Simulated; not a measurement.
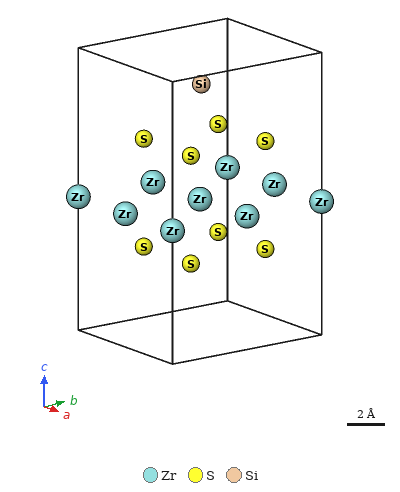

Fig. 1: The structure (ball-and-stick view of the cell of the calculation, with the vacuum cut short, seen slightly off an axis). An atom can appear more than once, as a periodic image.

**Zr₄SiS₈: single-point calculation**

- system: Zr₄SiS₈ (slab, 13 atoms in the cell)
- method: DFT, PBE, dispersion d3bj, plane waves, PAW, PAW set soft_1

The run did not end well.

Input
```yaml
crystal:
  lattice:
    - [13.38577373, 0.0, 0.0]
    - [-6.69288687, 11.5924201, 0.0]
    - [0.0, 0.0, 35.24605875]
  atoms:
    - { symbol: Zr, position: [0.0, 0.0, 0.2989428286] }
    - { symbol: Zr, position: [0.0, 0.5, 0.2989428286] }
    - { symbol: Zr, position: [0.5, 0.0, 0.2989428286] }
    - { symbol: Zr, position: [0.5, 0.5, 0.2989428286] }
    - { symbol: S, position: [0.1666666667, 0.3333333333, 0.3834246744] }
    - { symbol: S, position: [0.1666666667, 0.8333333333, 0.3834246744] }
    - { symbol: S, position: [0.6666666667, 0.3333333333, 0.3834246744] }
    - { symbol: S, position: [0.6666666667, 0.8333333333, 0.3834246744] }
    - { symbol: S, position: [0.1666666667, 0.3333333333, 0.2144609828] }
    - { symbol: S, position: [0.1666666667, 0.8333333333, 0.2144609828] }
    - { symbol: S, position: [0.6666666667, 0.3333333333, 0.2144609828] }
    - { symbol: S, position: [0.6666666667, 0.8333333333, 0.2144609828] }
    - { symbol: Si, position: [0.25, 0.6666666667, 0.4581532026], spin: 2.0 }
basis:
  ecutwfc: 420
kpoints:
  mp_grid: { grid: [6, 6, 1] }
hamiltonian:
  xc: pbe
  pseudopotentials: { kind: paw, paw: { folder: soft_1 } }
  dispersion: d3bj
scf:
  occupations: { method: gaussian, width: 0.05 }
  max_iter: 75
output:
  forces: true
  eigenvalues: true
magnetization:
  spin_polarized: true
efield:
  axis: 3
  dipole_correction: true
  ramp_width: 0.04
```

Run as:
```bash
dft run input.yaml --threads 4 --pin off --max-ram 12288MiB --backend cpu --events-out ev --progress --plain --runs-dir out
```

What the program printed
```
band count auto-derived: 66, from the close of a first SCF at 64 (N_el = 100.0; filled up to band 50; 64 by the electrons, moments and atoms)
Engine: dft, x86_64-unknown-linux-gnu
Pseudopotentials: kind: paw
Pseudopotential: Zr, paw, valence charge 12, recommended cutoff 420 eV (normal), [file]
Pseudopotential: S, paw, valence charge 6, recommended cutoff 420 eV (normal), [file]
Pseudopotential: Si, paw, valence charge 4, recommended cutoff 420 eV (normal), [file]
Functional definition: PBE
  parameter kappa = 0.804
  parameter beta = 0.06672455060314922
  exchange = pbe_x(kappa = kappa, mu = beta*pi^2/3)
  correlation = pbe_c(beta = beta)
Crystal: 13 atoms, lattice volume = 5469.255 Å³
Basis set: ecut = 420 eV, 106965 PW (Γ), exchange–correlation on 180×180×480 points (8 copies of the dense FFT grid, shifted against one another)
Bands: 64, of which v1, the nominal top of the filled ones, is band 50 counted from 1 (49 counted from 0)
Symmetry: 1 space group operations
k-points: 20 of 36 (time reversal used)
Non-local potential: Zr, projectors of the file, l = 0: 3, l = 1: 2, l = 2: 2, l = 3: 1
Non-local potential: S, projectors of the file, l = 0: 2, l = 1: 2, l = 2: 1
Non-local potential: Si, projectors of the file, l = 0: 2, l = 1: 2, l = 2: 1
PAW form: soft (Blöchl's): semilocal exchange-correlation on the pseudo side does not see the compensation charge
PAW one-centre angular grid: Zr, 590 points (default); XC on 64 Gauss nodes
PAW one-centre angular grid: S, 110 points (default); XC on 64 Gauss nodes
PAW one-centre angular grid: Si, 110 points (default); XC on 64 Gauss nodes
Starting moments: Σ|m| = 2 μB on 1 of 13 sites
Initial wavefunctions: pseudopotential atomic-orbital guess
Functional: x = pbe(κ = 0.804, μ = 0.2195149727645171), c = pbe(β = 0.06672455060314922)
SCF iter   1: F=—  HF=-24571.499522 eV  |F-HF|=—  |Δ(HF+E_count)|=         —  Δρ=1.33e-2 (↑1.33e-2 ↓1.32e-2)  dr2=2.45e2  dr2_m=2.27e-2  M=1.992 μB ∫|m|=2.014 μB  β_m=1.00  ethr=3.10e-3  p=0.000 e·Å  D=2.56e-9 V/Å  ΔV_dip=-0.00 eV  dr2_dipole=1.65e-3  V_vac-E_F(+/−)=4.68/4.68 eV  ⟨swp⟩=3.1  Hψ=6553  notcnv=0
Mixer restart at iter 1: flushing history
efield: sawtooth ramp at fractional position 0.8163 (placed from the atoms, in the widest stretch of the axis that holds none; the zero of the levels goes with the place), width 0.0400; the density the first Hamiltonian is built on has a dipole p = 0.000 e·Å; the dipole correction subtracts the counter field D = 2.56e-9 V/Å, which shifts the + side's vacuum level by -0.00 eV against the − side's; the planar-averaged density in the ramp window peaks in size at 7.5e-9 e/Å³
preconditioner: auto → Resta (q_TF=auto, 1.400 Å⁻¹)  ε∞=2.2  [insulator: Δε(μ)=0.051 eV  Ē_g=3.245 eV  σ=0.050 eV  W_gap=0.50  n_scr=224 (ndim 8)  ℏωp=3.6 eV  f_vac=0.746  D(μ)=20.76/eV (n_scr^D=50)  ε∞_Penn≈2.2  vacuum switching on, ρ_ref=7.6e-4 e/Å³]
spin=Collinear: Resta preconditioning applied to the charge; magnetization (m = ρ↑ − ρ↓) channel mixes plain (no charge-response kernel on spin).
SCF iter   2: F=—  HF=-24652.890533 eV  |F-HF|=—  |Δ(HF+E_count)|=    8.14e1  Δρ=4.14e-2 (↑4.14e-2 ↓4.13e-2)  dr2=1.91e3  dr2_m=2.99e-1  M=0.389 μB ∫|m|=0.460 μB  β_m=1.00  ethr=3.10e-3  p=0.131 e·Å  D=4.32e-3 V/Å  ΔV_dip=-0.15 eV  dr2_dipole=8.95e-1  V_vac-E_F(+/−)=6.04/6.20 eV  ⟨swp⟩=10.8  Hψ=16100  notcnv=0  defer=24  κ⁻¹=1.0e0(r=1)
preconditioner: auto → none  [metal: Δε(μ)=0.002 eV  Ē_g=3.189 eV  σ=0.050 eV  W_gap=0.02  n_scr=224 (ndim 8)  ℏωp=3.6 eV  f_vac=0.734  D(μ)=27.45/eV (n_scr^D=70)]
density mixer auto → broyden: no gap read (density of states about μ 1.32 of a free-electron gas's, 224 screened modes)
SCF iter   3: F=—  HF=-24548.046075 eV  |F-HF|=—  |Δ(HF+E_count)|=    1.05e2  Δρ=1.06e-2 (↑1.06e-2 ↓1.05e-2)  dr2=1.59e2  dr2_m=3.95e-2  M=1.920 μB ∫|m|=2.032 μB  β_m=1.00  ethr=3.10e-3  p=0.678 e·Å  D=2.24e-2 V/Å  ΔV_dip=-0.79 eV  dr2_dipole=5.08e-2  V_vac-E_F(+/−)=4.93/5.72 eV  ⟨swp⟩=11.6  Hψ=17677  notcnv=0  defer=5  κ⁻¹=6.5e-4(r=2)
SCF iter   4: F=—  HF=-24536.623204 eV  |F-HF|=—  |Δ(HF+E_count)|=    1.14e1  Δρ=4.77e-3 (↑4.77e-3 ↓4.70e-3)  dr2=2.32e1  dr2_m=1.01e-2  M=1.484 μB ∫|m|=1.895 μB  β_m=1.00  ethr=3.10e-3  p=0.631 e·Å  D=2.09e-2 V/Å  ΔV_dip=-0.74 eV  dr2_dipole=1.39e-1  V_vac-E_F(+/−)=5.40/6.14 eV  ⟨swp⟩=9.9  Hψ=11174  notcnv=0  defer=10  κ⁻¹=3.4e-4(r=3)
SCF iter   5: F=—  HF=-24536.885072 eV  |F-HF|=—  |Δ(HF+E_count)|=   2.62e-1  Δρ=5.57e-3 (↑5.57e-3 ↓5.41e-3)  dr2=4.15e1  dr2_m=2.15e-2  M=1.214 μB ∫|m|=1.914 μB  β_m=1.00  ethr=3.10e-3  p=0.399 e·Å  D=1.32e-2 V/Å  ΔV_dip=-0.47 eV  dr2_dipole=3.42e0  V_vac-E_F(+/−)=5.55/6.01 eV  ⟨swp⟩=11.1  Hψ=9329  notcnv=1  κ⁻¹=2.6e-4(r=4)
```

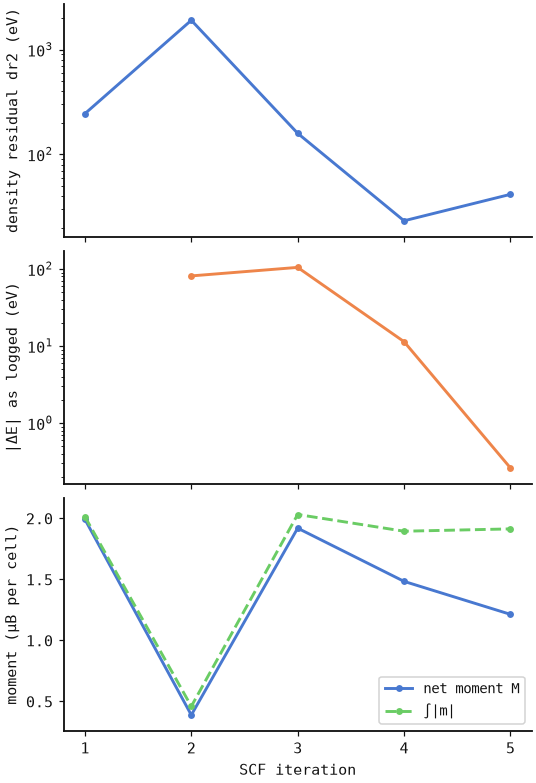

Fig. 2: Convergence of the self-consistent field: density residual dr2, size of the energy change and magnetic moment against the SCF iteration. The run ended after 5 iterations. The net moment doesn't settle. Over the last steps it still swings between 1.2 and 1.9 μB per cell.

```
Error: SIGTERM received: cancelled by the caller after 5 completed SCF iterations
```

Outcome

```csv
quantity,value
outcome,stopped at the time limit
hardware,"4 threads of Intel Xeon (Sapphire Rapids), 32 GiB of memory available, shared host"
wall time,3.9 min (CPU time 15 min)
peak memory,9.3 GiB
```

This input holds a deliberate fault: a lattice typed in bohr (`crystal.lattice`). Numbers in bohr are read as ångström, so the cell is 1.89 times too large and the atoms hardly bond. The run was cut off by its time limit, so the output is incomplete.
